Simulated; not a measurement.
## Single-point calculation of Zn$_{33}$Se$_{32}$

- system: Zn$_{33}$Se$_{32}$ (defect cell, 65 atoms in the cell)
- method: DFT, r2SCAN, PAW, plane waves

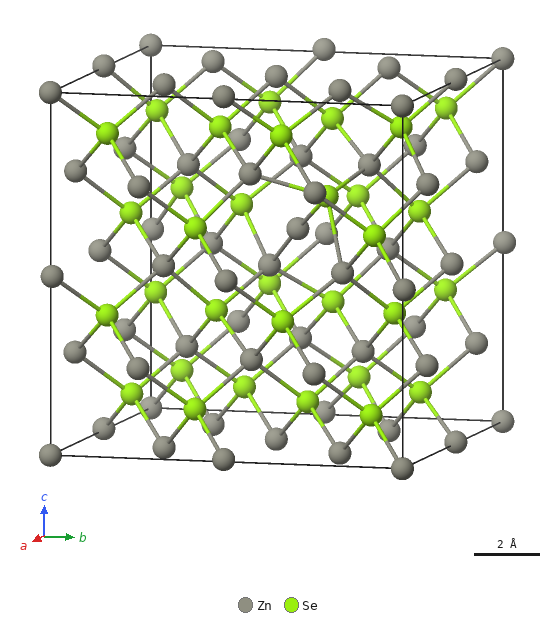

*The input geometry (ball-and-stick view of the cell of the calculation, seen slightly off an axis). An atom can appear more than once, as a periodic image.*

The input:
```yaml
crystal:
  lattice:
    - [11.266746, 0.000000, 0.000000]
    - [0.000000, 11.266746, 0.000000]
    - [0.000000, 0.000000, 11.266746]
  atoms:
    - { symbol: Zn, position: [0.999696, 0.999318, 0.999632] }
    - { symbol: Zn, position: [0.006867, 0.006514, 0.493750] }
    - { symbol: Zn, position: [0.007201, 0.493748, 0.007241] }
    - { symbol: Zn, position: [0.997517, 0.498101, 0.498346] }
    - { symbol: Zn, position: [0.494193, 0.006952, 0.007347] }
    - { symbol: Zn, position: [0.498484, 0.997110, 0.498338] }
    - { symbol: Zn, position: [0.498496, 0.498109, 0.997214] }
    - { symbol: Zn, position: [0.470998, 0.470966, 0.472446] }
    - { symbol: Zn, position: [0.247484, 0.247054, 0.995965] }
    - { symbol: Zn, position: [0.241370, 0.240976, 0.493829] }
    - { symbol: Zn, position: [0.250982, 0.747672, 0.997409] }
    - { symbol: Zn, position: [0.248670, 0.744577, 0.497897] }
    - { symbol: Zn, position: [0.748011, 0.250609, 0.997468] }
    - { symbol: Zn, position: [0.745025, 0.248321, 0.498025] }
    - { symbol: Zn, position: [0.751387, 0.750870, 0.000835] }
    - { symbol: Zn, position: [0.762045, 0.761718, 0.499186] }
    - { symbol: Zn, position: [0.247550, 0.995416, 0.247206] }
    - { symbol: Zn, position: [0.250919, 0.997254, 0.748275] }
    - { symbol: Zn, position: [0.242749, 0.493912, 0.242568] }
    - { symbol: Zn, position: [0.248381, 0.497112, 0.744693] }
    - { symbol: Zn, position: [0.748160, 0.997472, 0.250841] }
    - { symbol: Zn, position: [0.751451, 0.000458, 0.750923] }
    - { symbol: Zn, position: [0.745057, 0.497683, 0.248403] }
    - { symbol: Zn, position: [0.762798, 0.499403, 0.762660] }
    - { symbol: Zn, position: [0.995721, 0.247141, 0.247231] }
    - { symbol: Zn, position: [0.997703, 0.250561, 0.748316] }
    - { symbol: Zn, position: [0.997884, 0.747858, 0.250835] }
    - { symbol: Zn, position: [0.000786, 0.750969, 0.750958] }
    - { symbol: Zn, position: [0.494401, 0.242719, 0.242933] }
    - { symbol: Zn, position: [0.497485, 0.247916, 0.744733] }
    - { symbol: Zn, position: [0.497930, 0.744642, 0.248297] }
    - { symbol: Zn, position: [0.499886, 0.762804, 0.762961] }
    - { symbol: Zn, position: [0.581016, 0.582738, 0.591432] }
    - { symbol: Se, position: [0.123948, 0.123593, 0.123950] }
    - { symbol: Se, position: [0.123808, 0.123418, 0.627382] }
    - { symbol: Se, position: [0.124684, 0.626765, 0.124449] }
    - { symbol: Se, position: [0.121582, 0.623029, 0.623314] }
    - { symbol: Se, position: [0.627059, 0.124506, 0.124679] }
    - { symbol: Se, position: [0.623414, 0.121166, 0.623313] }
    - { symbol: Se, position: [0.623417, 0.623032, 0.121322] }
    - { symbol: Se, position: [0.701305, 0.700897, 0.700544] }
    - { symbol: Se, position: [0.372116, 0.371720, 0.120091] }
    - { symbol: Se, position: [0.361243, 0.360797, 0.621182] }
    - { symbol: Se, position: [0.373915, 0.872185, 0.124195] }
    - { symbol: Se, position: [0.374739, 0.869881, 0.623018] }
    - { symbol: Se, position: [0.872499, 0.373566, 0.124265] }
    - { symbol: Se, position: [0.870352, 0.374333, 0.623060] }
    - { symbol: Se, position: [0.875329, 0.874975, 0.126370] }
    - { symbol: Se, position: [0.888509, 0.888111, 0.623152] }
    - { symbol: Se, position: [0.371997, 0.119715, 0.371803] }
    - { symbol: Se, position: [0.373858, 0.123950, 0.872835] }
    - { symbol: Se, position: [0.363051, 0.620907, 0.362797] }
    - { symbol: Se, position: [0.374690, 0.622477, 0.869711] }
    - { symbol: Se, position: [0.872601, 0.124242, 0.373842] }
    - { symbol: Se, position: [0.875186, 0.125941, 0.875253] }
    - { symbol: Se, position: [0.870349, 0.622629, 0.374381] }
    - { symbol: Se, position: [0.888908, 0.623383, 0.888774] }
    - { symbol: Se, position: [0.120062, 0.371576, 0.371782] }
    - { symbol: Se, position: [0.124419, 0.373498, 0.872859] }
    - { symbol: Se, position: [0.124638, 0.872318, 0.373827] }
    - { symbol: Se, position: [0.126262, 0.874785, 0.875206] }
    - { symbol: Se, position: [0.621280, 0.363105, 0.363289] }
    - { symbol: Se, position: [0.622794, 0.374206, 0.869755] }
    - { symbol: Se, position: [0.622907, 0.869896, 0.374326] }
    - { symbol: Se, position: [0.623976, 0.888691, 0.888953] }
  symmetry: { detect: false }
kpoints:
  mp_grid: { grid: [1, 1, 1], shift: [0.25, 0.25, 0.25] }
hamiltonian:
  xc: r2scan
scf:
  occupations: { method: fermi_dirac, width: 0.01 }
output:
  forces: true
  eigenvalues: true
  populations: true
  eigenstates: { kpoints: [[0.25, 0.25, 0.25]], e_range: [-6.0, 6.0], localisation: true }
  write_density: true
  write_potential: true
  elf: true
  volumetric_format: npy
```

Machine: 1 × NVIDIA H100 80GB HBM3, 4 threads of AMD EPYC, 45 GiB of memory available, shared host.

Launch command:
```bash
dft run in.yaml --threads 4 --pin off --max-ram 42750MiB --runs-dir r --events-out ev --progress --plain --backend cuda --devices 0, --max-vram 37GiB
```

What the program printed:
```
Pseudopotentials: kind: paw
Functional definition: r2SCAN
  parameter k0 = 0.174
  parameter k1 = 0.065
  parameter a1 = 4.9479
  exchange = r2scan_x(k0 = k0, k1 = k1, a1 = a1)
  correlation = r2scan_c
Crystal: 65 atoms, lattice volume = 1430.196 Å³
Basis set: ecut = 500 eV, 36257 PW (Γ), exchange–correlation on 360×360×360 points (64 copies of the dense FFT grid, shifted against one another)
Bands: 545, of which v1, the nominal top of the filled ones, is band 454 counted from 1 (453 counted from 0)
Symmetry: 1 space group operations
k-points: 1
Non-local potential: Zn, projectors of the file, l = 0: 2, l = 1: 2, l = 2: 3, l = 3: 1
Non-local potential: Se, projectors of the file, l = 0: 2, l = 1: 2, l = 2: 3, l = 3: 1
PAW form: soft (Blöchl's): semilocal exchange-correlation on the pseudo side does not see the compensation charge
PAW frozen core: Zn, regenerated for the run's functional (the file was generated under x = pbe(κ = 0.804, μ = 0.2195149727645171), c = pbe(β = 0.06672455060314922))
PAW frozen core: Se, regenerated for the run's functional (the file was generated under x = pbe(κ = 0.804, μ = 0.2195149727645171), c = pbe(β = 0.06672455060314922))
PAW one-centre angular grid: Zn, 590 points (default); XC on 261 of its mesh's 2673 points in the sphere
PAW one-centre angular grid: Se, 590 points (default); XC on 160 Gauss nodes
Initial density: superposition of atomic densities (neutral atoms: chi_scale 0, normalization atom), corrected by the library's trained network
Initial wavefunctions: pseudopotential atomic-orbital guess
Functional: x = r2scan, c = r2scan; τ floored in thin density (d = 2e-4 eV/Å³)
SCF iter   1: F=—  HF=-285097.774728 eV  |F-HF|=—  |Δ(HF+E_count)|=         —  Δρ=1.43e-2  dr2=1.51e0  dr2_τ=1.96e-1  ethr=1.77e-3  ⟨swp⟩=5.0  Hψ=1989  notcnv=0  defer=41
preconditioner: auto → Resta (q_TF=auto, 2.529 Å⁻¹)  ε∞=5.1  [insulator: Δε(μ)=2.027 eV  Ē_g=11.800 eV  σ=0.010 eV  W_gap=1.00  n_scr=388 (ndim 8)  ℏωp=23.8 eV  f_vac=0.106  D(μ)=0.00/eV (n_scr^D=0)  ε∞_Penn≈5.1]
SCF iter   2: F=—  HF=-285097.734761 eV  |F-HF|=—  |Δ(HF+E_count)|=   4.00e-2  Δρ=2.28e-3  dr2=1.02e-1  dr2_τ=6.19e-3  ethr=1.67e-4  ⟨swp⟩=2.0  Hψ=894  notcnv=0  defer=86
SCF iter   3: F=—  HF=-285097.692609 eV  |F-HF|=—  |Δ(HF+E_count)|=   4.22e-2  Δρ=3.18e-3  dr2=8.98e-2  dr2_τ=3.32e-4  ethr=1.12e-5  ⟨swp⟩=3.0  Hψ=729  notcnv=0  defer=86
SCF iter   4: F=—  HF=-285097.686155 eV  |F-HF|=—  |Δ(HF+E_count)|=   6.45e-3  Δρ=1.12e-3  dr2=1.48e-2  dr2_τ=9.28e-5  ethr=9.89e-6  ⟨swp⟩=2.0  Hψ=568  notcnv=0  defer=86
SCF iter   5: F=—  HF=-285097.681161 eV  |F-HF|=—  |Δ(HF+E_count)|=   4.99e-3  Δρ=2.36e-4  dr2=1.18e-3  dr2_τ=2.10e-5  ethr=1.63e-6  ⟨swp⟩=2.0  Hψ=961  notcnv=0  defer=86
SCF iter   6: F=—  HF=-285097.682867 eV  |F-HF|=—  |Δ(HF+E_count)|=   1.71e-3  Δρ=1.54e-4  dr2=2.90e-4  dr2_τ=2.04e-6  ethr=1.30e-7  ⟨swp⟩=2.0  Hψ=753  notcnv=0  defer=86
SCF iter   7: F=—  HF=-285097.681545 eV  |F-HF|=—  |Δ(HF+E_count)|=   1.32e-3  Δρ=6.00e-5  dr2=5.22e-5  dr2_τ=9.21e-7  ethr=3.19e-8  ⟨swp⟩=3.0  Hψ=723  notcnv=0  defer=86
SCF iter   8: F=—  HF=-285097.684373 eV  |F-HF|=—  |Δ(HF+E_count)|=   2.83e-3  Δρ=1.74e-5  dr2=4.93e-6  dr2_τ=6.56e-8  ethr=5.75e-9  ⟨swp⟩=2.0  Hψ=753  notcnv=0  defer=86
SCF iter   9: F=—  HF=-285097.684379 eV  |F-HF|=—  |Δ(HF+E_count)|=   5.20e-6  Δρ=7.11e-6  dr2=6.92e-7  dr2_τ=6.05e-9  ethr=5.43e-10  ⟨swp⟩=2.0  Hψ=753  notcnv=0  defer=86
SCF iter  10: F=—  HF=-285097.684379 eV  |F-HF|=—  |Δ(HF+E_count)|=   3.86e-7  Δρ=6.07e-6  dr2=3.20e-7  dr2_τ=3.35e-9  ethr=7.62e-11  ⟨swp⟩=2.0  Hψ=788  notcnv=0  defer=86
SCF iter  11: F=-285097.684379 eV  HF=-285097.684379 eV  |F-HF|=1.83e-8  |Δ(HF+E_count)|=   1.96e-7  Δρ=2.23e-6  dr2=3.72e-8  dr2_τ=4.48e-10  ethr=1.10e-11  ⟨swp⟩=13.0  Hψ=4620  notcnv=0
SCF 1 converged in 11 iterations: F = -285097.684379 eV  dr2 = 3.72e-8
  greatest PAW one-centre occupation: 1.000 electrons in one spin orbital (limit 2), on the Se atom at site 40 (counted from 0), in its partial waves of l = 2
```

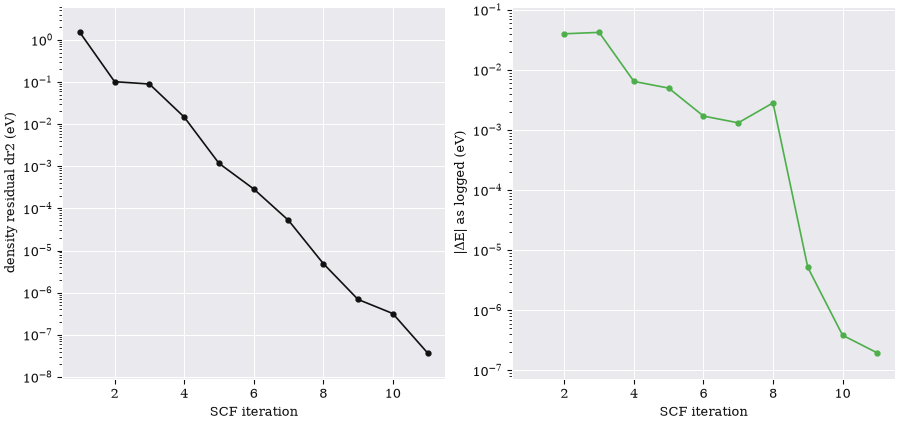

*Convergence of the self-consistent field: density residual dr2 and size of the energy change against the SCF iteration.*

The residual falls at every step.

```
NSCF: frozen V_eff on 1 k-points
SCF converged after 11 iterations
Free energy (F): -285097.684379 eV
Harris-Foulkes:  -285097.684379 eV  (|F-HF|=1.83e-8)
Internal energy: -285097.684379 eV  (E = F + TS)
E sigma→0 (E₀):  -285097.684379 eV
Fermi energy:    8.789367 eV
--- Per-component energies (eV) ---
  E_band       = -12460.804802
  E_kinetic    = 8142.426303
  E_local      = -141218.285192  (includes V_loc(G=0)·N_el)
  E_nonlocal   = 1336.209285
  E_hartree    = 65547.502179
  E_xc         = -7251.136560
  E_vxc        = -5172.875151  (∫ρ·V_xc dr)
  E_paw        = -122644.836182  (= ΣΔE_a)
  E_vpaw       = -6905.822163  (= ΣTr[D̂ρ^β])
  E_aug_tail   = -0.007916  (compensation charges beyond the density's cutoff)
  E_vtau       = 262.504964  (kinetic-family band-sum trace: ∫τ·v_τ [+ j·A + Jᵃ·Aᵃ] dr)
  E_ewald      = -88947.057228
  E_core_change = -62.499066  (= ΣΔE_core)
  E_smearing   = -0.000000  (= −TS)
  E_closure    = 0.000000  (closes the sum)
  Σ components = -285097.684379   (vs F -285097.684379, Δ=0.00e0)
--- Forces (eV/Å), atoms counted from 1 ---
  atom   1  Zn    -0.00083869    -0.00085087    -0.00123056
  atom   2  Zn    -0.00698568    -0.00688360     0.00542658
  atom   3  Zn    -0.00636857     0.00692023    -0.00559658
  atom   4  Zn     0.00541891    -0.00130690    -0.00136482
  atom   5  Zn     0.00683991    -0.00604118    -0.00521312
  atom   6  Zn    -0.00196997     0.00578032    -0.00093870
  atom   7  Zn    -0.00239650    -0.00138754     0.00665064
  atom   8  Zn     0.05909990     0.05939040     0.06735539
  atom   9  Zn    -0.00218236    -0.00211463    -0.00349931
  atom  10  Zn    -0.00243166    -0.00259730     0.00974317
  atom  11  Zn    -0.00327268     0.00322050     0.00518442
  atom  12  Zn     0.00280738    -0.00598993    -0.00799343
  atom  13  Zn     0.00508066    -0.00444170     0.00647237
  atom  14  Zn    -0.00712633     0.00213768    -0.00868091
  atom  15  Zn     0.00195018     0.00319212     0.00971234
  atom  16  Zn     0.02784781     0.02652630     0.00042638
  atom  17  Zn    -0.00198507    -0.00386548    -0.00274460
  atom  18  Zn    -0.00323581     0.00443552     0.00387303
  atom  19  Zn    -0.00362658     0.01050003    -0.00345735
  atom  20  Zn     0.00220923    -0.00707293    -0.00504600
  atom  21  Zn     0.00709675     0.00678453    -0.00559184
  atom  22  Zn     0.00121746     0.00948542     0.00289863
  atom  23  Zn    -0.00814446    -0.00761374     0.00065276
  atom  24  Zn     0.03592232    -0.00302387     0.03295436
  atom  25  Zn    -0.00391236    -0.00210101    -0.00292994
  atom  26  Zn     0.00523034    -0.00375401     0.00541740
  atom  27  Zn     0.00617290     0.00717566    -0.00493608
  atom  28  Zn     0.00942205     0.00147247     0.00200819
  atom  29  Zn     0.00982817    -0.00407752    -0.00404301
  atom  30  Zn    -0.00694835     0.00139230    -0.00573527
  atom  31  Zn    -0.00698378    -0.00768786     0.00039685
  atom  32  Zn    -0.00614356     0.03545639     0.03420301
  atom  33  Zn     0.03954626     0.03507145     0.01472926
  atom  34  Se     0.00091535     0.00106689     0.00128182
  atom  35  Se     0.00991368     0.01086968    -0.02085920
  atom  36  Se     0.00522054    -0.01844255     0.00814693
  atom  37  Se    -0.00081673    -0.00066883    -0.00081582
  atom  38  Se    -0.01727365     0.00524544     0.00724383
  atom  39  Se    -0.00017681    -0.00144732    -0.00037054
  atom  40  Se     0.00045411     0.00034510    -0.00245597
  atom  41  Se    -0.26714651    -0.27067427    -0.26257012
  atom  42  Se     0.00071276     0.00001991    -0.00642040
  atom  43  Se    -0.01969982    -0.01864823     0.00356145
  atom  44  Se     0.00248836     0.00544949    -0.00438417
  atom  45  Se     0.01601955    -0.00862121     0.00279224
  atom  46  Se     0.00517980     0.00195996    -0.00397712
  atom  47  Se    -0.01135887     0.01796734     0.00179488
  atom  48  Se     0.00245493     0.00232804     0.01165499
  atom  49  Se     0.08391486     0.08375526    -0.03773468
  atom  50  Se     0.00084147    -0.00786749    -0.00023776
  atom  51  Se     0.00295000    -0.00530475     0.00482929
  atom  52  Se    -0.02037519     0.00699122    -0.01982225
  atom  53  Se     0.01634330     0.00472647    -0.00643256
  atom  54  Se     0.00439184    -0.00426702     0.00244554
  atom  55  Se     0.00320755     0.01079592     0.00298335
  atom  56  Se    -0.01351726     0.00035856     0.02087872
  atom  57  Se     0.08010813    -0.03977722     0.07938132
  atom  58  Se    -0.00868181     0.00082867     0.00011324
  atom  59  Se    -0.00532067     0.00262145     0.00432053
  atom  60  Se    -0.00463381     0.00405625     0.00250062
  atom  61  Se     0.01039575     0.00350242     0.00323009
  atom  62  Se     0.00806832    -0.02004414    -0.02043852
  atom  63  Se     0.00401598     0.01928151    -0.00991768
  atom  64  Se     0.00099440    -0.01380701     0.02148928
  atom  65  Se    -0.04071479     0.07927927     0.07869039
  max |Σ_I F_I| component: 1.26e-5 eV/Å
--- Band table (eV) ---
  k-point 0: bands = ["-40.8678", "-40.8677", "-40.8665", "-40.8664", "-40.8638", "-40.8627", "-40.8623", "-40.8617", "-40.8613", "-40.8605", ... 335 levels left out ..., "0.7474", "0.7660", "0.7697", "0.7853", "0.7854", "0.8758", "0.8767", "1.1058", "1.1154", "1.1931", "1.2119", "1.2336", "1.5966", "1.6850", "1.6852", "1.8740", "1.8766", "1.9499", "2.0022", "2.0039", "2.0349", "2.0540", "2.0637", "2.0641", "2.1635", "2.1842", "2.1871", "2.2567", "2.3716",
      "2.3721", "2.3735", "2.4368", "2.4377", "2.5426", "2.9205", "2.9855", "2.9876", "3.1820", "3.1825", "3.2299", "3.4285", "3.7270", "3.7282", "3.7750", "3.8681", "3.8684", "3.8905", "3.9454", "3.9467", "4.1605", "4.1822", "4.1835", "4.2920", "4.2960", "4.2995", "4.4330", "4.4363", "4.4527", "4.4588", "4.5355", "4.5386", "4.5976", "4.5978", "4.6470", "4.6637", "4.6715", "4.6718", "4.7421", "4.8353",
      "4.8361", "4.9615", "5.0166", "5.0169", "5.1439", "5.1459", "5.2012", "5.2028", "5.2875", "5.2910", "5.3263", "5.3286", "5.3670", "5.4023", "5.4030", "5.4212", "5.4413", "5.5407", "5.5412", "5.5434", "5.6067", "5.6113", "5.6870", "5.7195", "5.7865", "5.7903", "5.9808", "5.9813", "6.0134", "6.0353", "6.0361", "6.0379", "6.1979", "6.2006", "6.3021", "6.4766", "6.4815", "6.7535", "6.7587", "7.8534",
      "9.7253", "10.0365", "10.2301", "10.2914", "10.4101", "10.6809", "10.6868", "10.7161", "10.7393", "10.7440", "10.7931", "10.8709", "10.8725", "10.9229", "10.9300", "10.9672", "11.1086", "11.1406", "11.1426", "11.1973", "11.3538", "11.3695", "11.4104", "11.4322", "11.4333", "11.5257", "11.5836", "11.5858", "11.6740", "11.6816", "11.6821", "11.7131", "11.7666", "11.7743", "11.9529", "11.9787", "11.9840", "12.1772", "12.2192", "12.2285",
      "12.3856", "12.3927", "12.6400", "12.6833", "12.7785", "12.7856", "12.8472", "12.8830", "12.8979", "12.8993", "13.0070", "13.0130", "13.0518", "13.1016", "13.1568", "13.1582", "13.3036", "13.3392", "13.3395", "13.4768", "13.4770", "13.5531", "13.5858", "13.5901", "13.7298", "13.7334", "13.8152", "13.8221", "13.9153", "14.0134", "14.0382", "14.0387", "14.0549", "14.0963", "14.1235", "14.1255", "14.2075", "14.2120", "14.2713", "14.2737",
      "14.3000", "14.3205", "14.4512", "14.4610", "14.4867", "14.5494", "14.5555", "14.5592", "14.6927", "14.6965", "14.8204"]
--- Löwdin populations: 65 sites ---
  site symbol       q [e]
     0     Zn     10.7232
     1     Zn     10.7164
     2     Zn     10.7169
     3     Zn     10.7249
     4     Zn     10.7171
     5     Zn     10.7249
     6     Zn     10.7250
     7     Zn     10.8606
     8     Zn     10.7222
     9     Zn     10.7177
    10     Zn     10.7248
    11     Zn     10.7228
    12     Zn     10.7247
    13     Zn     10.7227
    14     Zn     10.7277
    15     Zn     10.7426
    16     Zn     10.7223
    17     Zn     10.7246
    18     Zn     10.7182
    19     Zn     10.7229
    20     Zn     10.7246
    21     Zn     10.7279
    22     Zn     10.7225
    23     Zn     10.7455
    24     Zn     10.7223
    25     Zn     10.7246
    26     Zn     10.7246
    27     Zn     10.7279
    28     Zn     10.7184
    29     Zn     10.7228
    30     Zn     10.7225
    31     Zn     10.7461
    32     Zn     11.5332
    33     Se     17.0895
    34     Se     17.0898
    35     Se     17.0898
    36     Se     17.0851
    37     Se     17.0898
    38     Se     17.0851
    39     Se     17.0852
    40     Se     17.0703
    41     Se     17.0884
    42     Se     17.0965
    43     Se     17.0883
    44     Se     17.0756
    45     Se     17.0883
    46     Se     17.0756
    47     Se     17.0887
    48     Se     17.0744
    49     Se     17.0883
    50     Se     17.0883
    51     Se     17.0945
    52     Se     17.0758
    53     Se     17.0882
    54     Se     17.0886
    55     Se     17.0758
    56     Se     17.0740
    57     Se     17.0882
    58     Se     17.0883
    59     Se     17.0882
    60     Se     17.0886
    61     Se     17.0941
    62     Se     17.0757
    63     Se     17.0757
    64     Se     17.0739
  spilling = 0.007080 (of n_electrons = 908.000000)
```

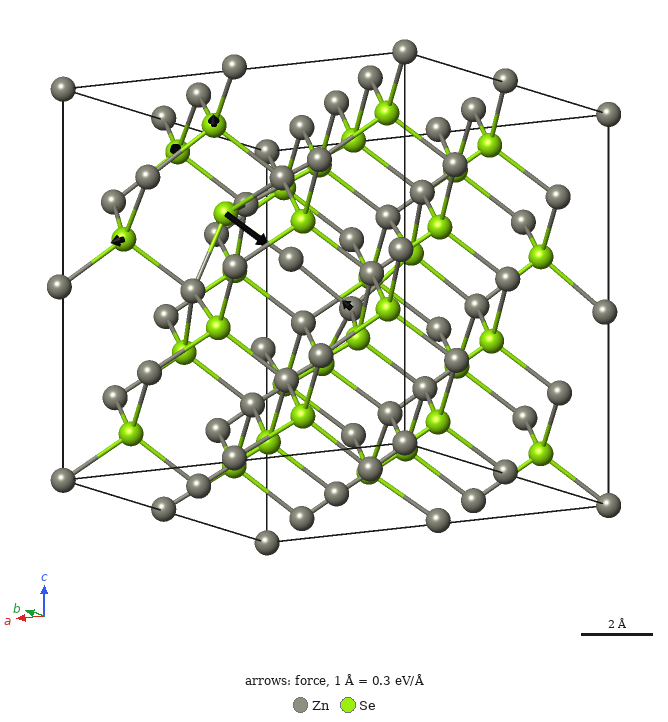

*Forces on the atoms as black arrows (ball-and-stick view of the cell of the calculation, seen at an oblique angle); the smallest are left out.*

The largest act on Se41 (0.46 eV/Å). Atoms are counted from 1 in the order of the input and aren't labelled in the picture. 

Results in brief:

- outcome: converged
- electrons treated: 908
- free energy: −285097.6844 eV
- Fermi energy: 8.789 eV
- largest force (length of the vector): 0.462 eV/Å
- wall time: 9.7 s (CPU time 23 s)
- peak memory: 4 GiB

Notes:

The k-point mesh is coarse for a cell of this size, so the results may not be converged.
